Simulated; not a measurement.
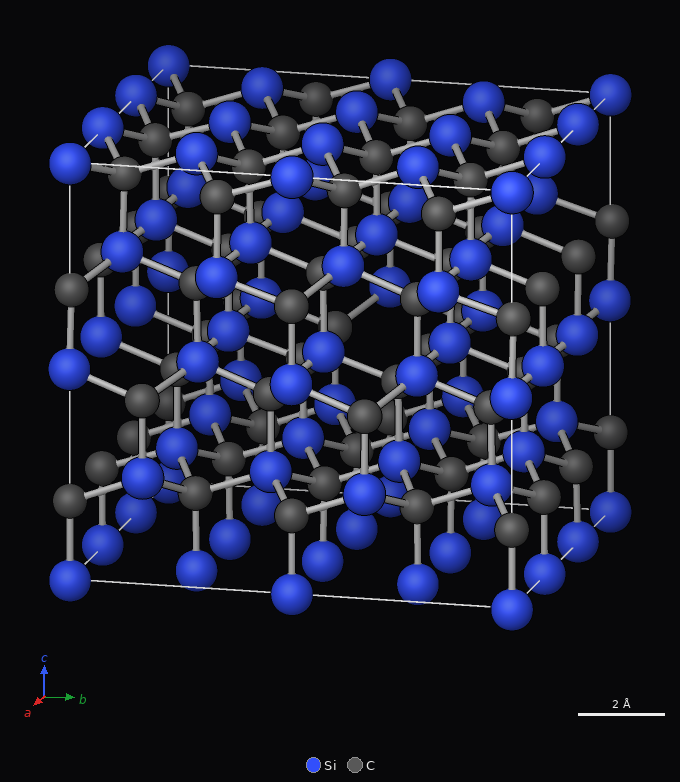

The starting structure (ball-and-stick view of the cell of the calculation, seen slightly off an axis). Near neighbours in the crystal (not all of them lie inside the picture): Si has 4 C at 1.81 to 1.96 Å; C has 4 Si at 1.81 to 1.96 Å; C has 3 Si at 1.85 to 1.94 Å.

Run report: Si47C48 (charge −1), geometry relaxation (part 1 of 3)

Si47C48 (defect cell, 95 atoms in the cell, total charge −1), computed with DFT, PBEsol, PAW, plane waves.

### The input
```yaml
crystal:
  lattice:
    - [9.234204, 0.000000, 0.000000]
    - [0.000000, 10.662740, 0.000000]
    - [0.000000, 0.000000, 10.075947]
  atoms:
    - { symbol: Si, position: [0.002051, 0.999495, 0.504025] }
    - { symbol: Si, position: [0.330995, 0.999185, 0.498480] }
    - { symbol: Si, position: [0.164807, 0.247286, 0.495935] }
    - { symbol: Si, position: [0.997599, 0.500989, 0.501183] }
    - { symbol: Si, position: [0.664630, 0.996185, 0.502371] }
    - { symbol: Si, position: [0.499135, 0.247403, 0.495090] }
    - { symbol: Si, position: [0.163662, 0.747900, 0.499910] }
    - { symbol: Si, position: [0.835027, 0.253227, 0.500352] }
    - { symbol: Si, position: [0.672134, 0.501471, 0.503056] }
    - { symbol: Si, position: [0.501770, 0.749005, 0.502017] }
    - { symbol: Si, position: [0.830287, 0.747652, 0.499881] }
    - { symbol: Si, position: [0.999093, 0.164435, 0.253904] }
    - { symbol: Si, position: [0.329605, 0.167955, 0.249231] }
    - { symbol: Si, position: [0.168489, 0.414815, 0.253329] }
    - { symbol: Si, position: [0.999216, 0.666310, 0.249932] }
    - { symbol: Si, position: [0.667243, 0.168172, 0.248200] }
    - { symbol: Si, position: [0.502590, 0.416928, 0.250812] }
    - { symbol: Si, position: [0.334750, 0.665635, 0.250366] }
    - { symbol: Si, position: [0.167648, 0.916230, 0.247221] }
    - { symbol: Si, position: [0.832064, 0.417333, 0.248094] }
    - { symbol: Si, position: [0.663251, 0.670574, 0.251064] }
    - { symbol: Si, position: [0.498951, 0.915623, 0.252379] }
    - { symbol: Si, position: [0.833710, 0.917808, 0.251143] }
    - { symbol: Si, position: [0.165679, 0.081458, 0.750296] }
    - { symbol: Si, position: [0.000237, 0.332309, 0.747043] }
    - { symbol: Si, position: [0.498206, 0.083655, 0.750117] }
    - { symbol: Si, position: [0.332852, 0.333782, 0.746819] }
    - { symbol: Si, position: [0.166060, 0.582710, 0.749500] }
    - { symbol: Si, position: [0.000328, 0.834175, 0.747822] }
    - { symbol: Si, position: [0.830890, 0.081055, 0.751461] }
    - { symbol: Si, position: [0.661709, 0.334251, 0.750647] }
    - { symbol: Si, position: [0.497538, 0.582621, 0.749015] }
    - { symbol: Si, position: [0.334435, 0.831430, 0.750527] }
    - { symbol: Si, position: [0.834035, 0.582012, 0.752565] }
    - { symbol: Si, position: [0.669724, 0.833920, 0.747096] }
    - { symbol: Si, position: [0.002478, 0.001104, 0.997257] }
    - { symbol: Si, position: [0.328569, 0.000028, 0.002298] }
    - { symbol: Si, position: [0.164595, 0.248912, 0.999459] }
    - { symbol: Si, position: [0.000507, 0.502777, 0.998973] }
    - { symbol: Si, position: [0.666324, 0.000057, 0.003900] }
    - { symbol: Si, position: [0.501160, 0.251049, 0.996604] }
    - { symbol: Si, position: [0.336348, 0.501409, 0.999538] }
    - { symbol: Si, position: [0.166116, 0.750478, 0.000923] }
    - { symbol: Si, position: [0.836567, 0.250318, 0.999542] }
    - { symbol: Si, position: [0.667880, 0.497842, 0.000192] }
    - { symbol: Si, position: [0.496110, 0.748441, 0.997650] }
    - { symbol: Si, position: [0.832673, 0.750375, 0.000793] }
    - { symbol: C, position: [0.001356, 0.000727, 0.187916] }
    - { symbol: C, position: [0.337371, 0.997315, 0.184392] }
    - { symbol: C, position: [0.168343, 0.251836, 0.188641] }
    - { symbol: C, position: [0.000527, 0.502531, 0.187784] }
    - { symbol: C, position: [0.665615, 0.998073, 0.188045] }
    - { symbol: C, position: [0.504865, 0.248905, 0.190022] }
    - { symbol: C, position: [0.335447, 0.500730, 0.188269] }
    - { symbol: C, position: [0.166453, 0.750870, 0.188323] }
    - { symbol: C, position: [0.837221, 0.248152, 0.185592] }
    - { symbol: C, position: [0.668503, 0.502442, 0.187255] }
    - { symbol: C, position: [0.499318, 0.751982, 0.187528] }
    - { symbol: C, position: [0.833118, 0.748604, 0.187483] }
    - { symbol: C, position: [0.992171, 0.002349, 0.692522] }
    - { symbol: C, position: [0.334225, 0.002460, 0.687370] }
    - { symbol: C, position: [0.169398, 0.246934, 0.689639] }
    - { symbol: C, position: [0.000113, 0.502048, 0.689508] }
    - { symbol: C, position: [0.664446, 0.994696, 0.687146] }
    - { symbol: C, position: [0.501413, 0.247846, 0.688606] }
    - { symbol: C, position: [0.334803, 0.500863, 0.685647], spin: 0.25 }
    - { symbol: C, position: [0.165259, 0.747442, 0.687016] }
    - { symbol: C, position: [0.832681, 0.249042, 0.688324] }
    - { symbol: C, position: [0.665409, 0.498837, 0.690687] }
    - { symbol: C, position: [0.496872, 0.750547, 0.688477] }
    - { symbol: C, position: [0.834775, 0.750142, 0.685647] }
    - { symbol: C, position: [0.004166, 0.164190, 0.440498] }
    - { symbol: C, position: [0.333027, 0.165369, 0.436718] }
    - { symbol: C, position: [0.167161, 0.415009, 0.436665], spin: 0.25 }
    - { symbol: C, position: [0.997085, 0.666413, 0.436143] }
    - { symbol: C, position: [0.666424, 0.168928, 0.436864] }
    - { symbol: C, position: [0.500424, 0.416181, 0.438975], spin: 0.25 }
    - { symbol: C, position: [0.333843, 0.666458, 0.439145], spin: 0.25 }
    - { symbol: C, position: [0.167787, 0.919092, 0.439878] }
    - { symbol: C, position: [0.833130, 0.417164, 0.434692] }
    - { symbol: C, position: [0.662599, 0.667625, 0.441985] }
    - { symbol: C, position: [0.498905, 0.916633, 0.439610] }
    - { symbol: C, position: [0.831681, 0.915585, 0.437246] }
    - { symbol: C, position: [0.167884, 0.082454, 0.938885] }
    - { symbol: C, position: [0.003390, 0.334723, 0.941264] }
    - { symbol: C, position: [0.495531, 0.080705, 0.940431] }
    - { symbol: C, position: [0.332285, 0.333510, 0.937978] }
    - { symbol: C, position: [0.165183, 0.584305, 0.938453] }
    - { symbol: C, position: [0.000640, 0.834794, 0.935038] }
    - { symbol: C, position: [0.832697, 0.086622, 0.939517] }
    - { symbol: C, position: [0.665509, 0.330416, 0.934556] }
    - { symbol: C, position: [0.501892, 0.582384, 0.936134] }
    - { symbol: C, position: [0.331505, 0.831394, 0.936029] }
    - { symbol: C, position: [0.837738, 0.585481, 0.934760] }
    - { symbol: C, position: [0.668823, 0.832836, 0.938444] }
  symmetry: { detect: false }
kpoints:
  mp_grid: { grid: [1, 1, 1], shift: [0.25, 0.25, 0.25] }
hamiltonian:
  xc: pbesol
total_charge: -1
magnetization:
  spin_polarized: true
  initial_magnetization: 1
  spin_locking: { lock_magnetization: hard }
scf:
  occupations: { method: fermi_dirac, width: 0.01 }
relax:
  f_tol: 0.03
  max_steps: 80
  escape_saddle: false
  adjacent_minimum: "off"
output:
  forces: true
  eigenvalues: true
  populations: true
  charged_corrections: { epsilon: 9.7 }
```

Launch command:
```bash
dft run in.yaml --threads 11 --pin off --max-ram 161500MiB --runs-dir r --events-out ev --progress --plain --backend cuda --devices 0, --max-vram 75GiB
```

### The program's output
```
Pseudopotentials: kind: paw
Functional definition: PBEsol
  exchange = pbesol_x
  correlation = pbesol_c
Crystal: 95 atoms, lattice volume = 992.097 Å³
Basis set: ecut = 420 eV, 19405 PW (Γ), exchange–correlation on 128×144×144 points (8 copies of the dense FFT grid, shifted against one another)
Bands: 286, of which v1, the nominal top of the filled ones, is band 191 counted from 1 (190 counted from 0)
Symmetry: 1 space group operations
k-points: 1
Non-local potential: Si, projectors of the file, l = 0: 2, l = 1: 2, l = 2: 2
Non-local potential: C, projectors of the file, l = 0: 2, l = 1: 2, l = 2: 1
PAW form: soft (Blöchl's): semilocal exchange-correlation on the pseudo side does not see the compensation charge
PAW frozen core: Si, regenerated for the run's functional, and the local potential with it (the file was generated under x = pbe(κ = 0.804, μ = 0.2195149727645171), c = pbe(β = 0.06672455060314922))
PAW frozen core: C, regenerated for the run's functional, and the local potential with it (the file was generated under x = pbe(κ = 0.804, μ = 0.2195149727645171), c = pbe(β = 0.06672455060314922))
PAW one-centre angular grid: Si, 110 points (default); XC on 64 Gauss nodes
PAW one-centre angular grid: C, 110 points (default); XC on 64 Gauss nodes
Initial density: superposition of atomic densities (chi_scale 0.1, normalization cell)
Starting moments: Σ|m| = 1 μB on 4 of 95 sites
Initial wavefunctions: pseudopotential atomic-orbital guess
Functional: x = pbesol(κ = 0.804, μ = 0.12345679012345678), c = pbesol(β = 0.046)
SCF iter   1: F=—  HF=-41133.877379 eV  |F-HF|=—  |Δ(HF+E_count)|=         —  Δρ=7.23e-2 (↑7.22e-2 ↓7.23e-2)  dr2=2.52e2  dr2_m=1.01e-1  M=1.000 μB ∫|m|=1.085 μB  β_m=0.30  ethr=3.10e-3  ⟨swp⟩=6.0  Hψ=2352  notcnv=0  defer=166
preconditioner: auto → Resta (q_TF=auto, 2.326 Å⁻¹)  ε∞=4.3  [insulator: Δε(μ)=0.146 eV  Ē_g=12.688 eV  σ=0.010 eV  W_gap=1.00  n_scr=218 (ndim 8)  ℏωp=23.0 eV  f_vac=0.000  D(μ)=0.26/eV (n_scr^D=0)  ε∞_Penn≈4.3]
spin=Collinear: Resta preconditioning applied to the charge; magnetization (m = ρ↑ − ρ↓) channel mixes plain (no charge-response kernel on spin).
SCF iter   2: F=—  HF=-41080.115319 eV  |F-HF|=—  |Δ(HF+E_count)|=    5.38e1  Δρ=4.12e-2 (↑4.09e-2 ↓4.12e-2)  dr2=8.15e1  dr2_m=3.81e-2  M=1.000 μB ∫|m|=1.079 μB  β_m=0.47  ethr=3.10e-3  ⟨swp⟩=3.0  Hψ=1057  notcnv=0  defer=176
SCF iter   3: F=—  HF=-41062.264573 eV  |F-HF|=—  |Δ(HF+E_count)|=    1.79e1  Δρ=2.17e-2 (↑2.04e-2 ↓2.17e-2)  dr2=2.93e1  dr2_m=4.26e-2  M=1.000 μB ∫|m|=1.102 μB  β_m=0.40  ethr=3.10e-3  ⟨swp⟩=3.5  Hψ=818  notcnv=0  defer=176
SCF iter   4: F=—  HF=-41057.723346 eV  |F-HF|=—  |Δ(HF+E_count)|=    4.54e0  Δρ=1.30e-2 (↑1.26e-2 ↓1.30e-2)  dr2=8.97e0  dr2_m=1.38e-2  M=1.000 μB ∫|m|=1.106 μB  β_m=0.70  ethr=3.10e-3  ⟨swp⟩=3.0  Hψ=690  notcnv=0  defer=176
SCF iter   5: F=—  HF=-41059.025512 eV  |F-HF|=—  |Δ(HF+E_count)|=    1.30e0  Δρ=1.41e-2 (↑1.41e-2 ↓1.41e-2)  dr2=1.70e1  dr2_m=4.67e-2  M=1.000 μB ∫|m|=1.136 μB  β_m=0.59  ethr=2.36e-3  ⟨swp⟩=3.0  Hψ=737  notcnv=0  defer=176
SCF iter   6: F=—  HF=-41057.972502 eV  |F-HF|=—  |Δ(HF+E_count)|=    1.05e0  Δρ=1.20e-2 (↑1.14e-2 ↓1.20e-2)  dr2=1.15e1  dr2_m=5.44e-3  M=1.000 μB ∫|m|=1.115 μB  β_m=0.53  ethr=2.36e-3  ⟨swp⟩=2.0  Hψ=661  notcnv=0  defer=176
SCF iter   7: F=—  HF=-41056.927771 eV  |F-HF|=—  |Δ(HF+E_count)|=    1.04e0  Δρ=8.48e-3 (↑8.48e-3 ↓8.11e-3)  dr2=5.75e0  dr2_m=5.03e-3  M=1.000 μB ∫|m|=1.171 μB  β_m=0.69  ethr=2.36e-3  ⟨swp⟩=2.0  Hψ=402  notcnv=0  defer=176
SCF iter   8: F=—  HF=-41056.556805 eV  |F-HF|=—  |Δ(HF+E_count)|=   3.71e-1  Δρ=5.62e-3 (↑5.19e-3 ↓5.62e-3)  dr2=2.34e0  dr2_m=1.15e-2  M=1.000 μB ∫|m|=1.328 μB  β_m=0.85  ethr=1.51e-3  ⟨swp⟩=1.0  Hψ=658  notcnv=0  defer=176
SCF iter   9: F=—  HF=-41056.481218 eV  |F-HF|=—  |Δ(HF+E_count)|=   7.56e-2  Δρ=2.92e-3 (↑2.92e-3 ↓1.20e-3)  dr2=2.77e-1  dr2_m=1.66e-2  M=1.000 μB ∫|m|=1.777 μB  β_m=0.92  ethr=6.14e-4  ⟨swp⟩=2.0  Hψ=408  notcnv=0  defer=176
SCF iter  10: F=—  HF=-41056.496570 eV  |F-HF|=—  |Δ(HF+E_count)|=   1.54e-2  Δρ=1.97e-3 (↑1.21e-3 ↓1.97e-3)  dr2=2.19e-2  dr2_m=2.17e-2  M=1.000 μB ∫|m|=2.030 μB  β_m=0.96  ethr=7.26e-5  ⟨swp⟩=2.5  Hψ=559  notcnv=0  defer=176
SCF iter  11: F=—  HF=-41056.553469 eV  |F-HF|=—  |Δ(HF+E_count)|=   5.69e-2  Δρ=1.80e-3 (↑9.81e-4 ↓1.80e-3)  dr2=2.73e-2  dr2_m=1.58e-2  M=1.000 μB ∫|m|=2.338 μB  β_m=0.77  ethr=5.74e-6  ⟨swp⟩=3.5  Hψ=970  notcnv=0  defer=176
SCF iter  12: F=—  HF=-41056.590370 eV  |F-HF|=—  |Δ(HF+E_count)|=   3.69e-2  Δρ=1.17e-3 (↑9.97e-4 ↓1.17e-3)  dr2=7.97e-3  dr2_m=9.71e-3  M=1.000 μB ∫|m|=2.576 μB  β_m=0.99  ethr=5.74e-6  ⟨swp⟩=3.5  Hψ=800  notcnv=0  defer=176
SCF iter  13: F=—  HF=-41056.583987 eV  |F-HF|=—  |Δ(HF+E_count)|=   6.38e-3  Δρ=1.62e-3 (↑1.62e-3 ↓1.02e-3)  dr2=1.36e-2  dr2_m=1.52e-2  M=1.000 μB ∫|m|=2.486 μB  β_m=0.45  ethr=2.09e-6  ⟨swp⟩=3.0  Hψ=1060  notcnv=0  defer=176
SCF iter  14: F=-41056.610816 eV  HF=-41056.618806 eV  |F-HF|=7.99e-3  |Δ(HF+E_count)|=   3.48e-2  Δρ=5.23e-4 (↑5.09e-4 ↓5.23e-4)  dr2=1.15e-2  dr2_m=1.10e-3  M=1.000 μB ∫|m|=2.673 μB  β_m=0.83  ethr=2.09e-6  ⟨swp⟩=3.5  Hψ=963  notcnv=0  defer=176
SCF iter  15: F=-41056.606508 eV  HF=-41056.608232 eV  |F-HF|=1.72e-3  |Δ(HF+E_count)|=   1.06e-2  Δρ=8.87e-4 (↑8.87e-4 ↓5.39e-4)  dr2=6.89e-3  dr2_m=4.19e-3  M=1.000 μB ∫|m|=2.601 μB  β_m=0.71  ethr=2.09e-6  ⟨swp⟩=3.0  Hψ=759  notcnv=0  defer=176
SCF iter  16: F=-41056.617326 eV  HF=-41056.617893 eV  |F-HF|=5.67e-4  |Δ(HF+E_count)|=   9.66e-3  Δρ=2.95e-4 (↑2.95e-4 ↓1.82e-4)  dr2=1.22e-3  dr2_m=4.14e-4  M=1.000 μB ∫|m|=2.672 μB  β_m=0.75  ethr=1.81e-6  ⟨swp⟩=3.0  Hψ=859  notcnv=0  defer=176
SCF iter  17: F=-41056.618335 eV  HF=-41056.618733 eV  |F-HF|=3.98e-4  |Δ(HF+E_count)|=   8.40e-4  Δρ=1.48e-4 (↑4.57e-5 ↓1.48e-4)  dr2=5.36e-4  dr2_m=4.23e-5  M=1.000 μB ∫|m|=2.693 μB  β_m=0.84  ethr=3.20e-7  ⟨swp⟩=3.0  Hψ=990  notcnv=0  defer=176
SCF iter  18: F=-41056.618360 eV  HF=-41056.618475 eV  |F-HF|=1.15e-4  |Δ(HF+E_count)|=   2.58e-4  Δρ=1.49e-4 (↑1.49e-4 ↓6.65e-5)  dr2=2.46e-4  dr2_m=9.69e-5  M=1.000 μB ∫|m|=2.675 μB  β_m=0.92  ethr=1.41e-7  ⟨swp⟩=3.0  Hψ=755  notcnv=0  defer=176
SCF iter  19: F=-41056.618708 eV  HF=-41056.618709 eV  |F-HF|=1.58e-6  |Δ(HF+E_count)|=   2.34e-4  Δρ=1.04e-5 (↑7.98e-6 ↓1.04e-5)  dr2=2.69e-6  dr2_m=4.17e-7  M=1.000 μB ∫|m|=2.685 μB  β_m=0.92  ethr=6.45e-8  ⟨swp⟩=3.0  Hψ=760  notcnv=0  defer=176
SCF iter  20: F=-41056.618709 eV  HF=-41056.618709 eV  |F-HF|=6.68e-7  |Δ(HF+E_count)|=   1.25e-7  Δρ=9.72e-6 (↑9.72e-6 ↓6.67e-6)  dr2=1.37e-6  dr2_m=4.70e-7  M=1.000 μB ∫|m|=2.685 μB  β_m=0.92  ethr=7.07e-10  ⟨swp⟩=19.0  Hψ=3516  notcnv=0
at 1 of the mixer's solves, the last at iteration 13, it left a direction of its history that read negative out of its fit and stepped the other way along it
relax step   1: F+E_penalty+E_count = -41056.61871000 eV  Δ(F+E_penalty+E_count) = +0.000e0 eV  max|allowed force component| = 2.333e0 eV/Å  Δτ_max = 0.0000 Å  (21 SCF iters, dr2 threshold 2.25e-5 eV, accepted)
Initial density: handed on by an earlier stage of this run
Starting moments: Σ|m| = 1 μB on 4 of 95 sites; this step starts from the density that it was given
Initial wavefunctions: those handed on with the density
preconditioner: auto → Resta (q_TF=auto, 2.326 Å⁻¹)  ε∞=4.8  [insulator: Δε(μ)=0.597 eV  Ē_g=11.791 eV  σ=0.010 eV  W_gap=1.00  n_scr=218 (ndim 8)  ℏωp=23.0 eV  f_vac=0.000  D(μ)=0.00/eV (n_scr^D=0)  ε∞_Penn≈4.8]
spin=Collinear: Resta preconditioning applied to the charge; magnetization (m = ρ↑ − ρ↓) channel mixes plain (no charge-response kernel on spin).
the starting moments were not kept: 1 of 4 ended reversed and 3 kept their direction, counting a site from 0.1 of the cell's largest site moment. The largest reversed, site 76 (counted from 0, in the order of the report's site_moments_mub), started with +0.25 μB and closes at -3.4e-1 μB in its sphere.
relax step   2: F+E_penalty+E_count = -41058.11596747 eV  Δ(F+E_penalty+E_count) = -1.497e0 eV  max|allowed force component| = 1.034e0 eV/Å  Δτ_max = 0.1118 Å  (7 SCF iters, dr2 threshold 1.00e-4 eV, accepted)
preconditioner: auto → Resta (q_TF=auto, 2.326 Å⁻¹)  ε∞=4.8  [insulator: Δε(μ)=0.602 eV  Ē_g=11.792 eV  σ=0.010 eV  W_gap=1.00  n_scr=218 (ndim 8)  ℏωp=23.0 eV  f_vac=0.000  D(μ)=0.00/eV (n_scr^D=0)  ε∞_Penn≈4.8]
spin=Collinear: Resta preconditioning applied to the charge; magnetization (m = ρ↑ − ρ↓) channel mixes plain (no charge-response kernel on spin).
the starting moments were not kept: 1 of 4 ended reversed and 3 kept their direction, counting a site from 0.1 of the cell's largest site moment. The largest reversed, site 76 (counted from 0, in the order of the report's site_moments_mub), started with +0.25 μB and closes at -3.0e-1 μB in its sphere.
```

The PBEsol relaxation behind this (95 atoms in its input) needed 23 s of wall time on one NVIDIA H100 GPU, with 11 threads of AMD EPYC 7R13. The host was shared, and the program was a development build.
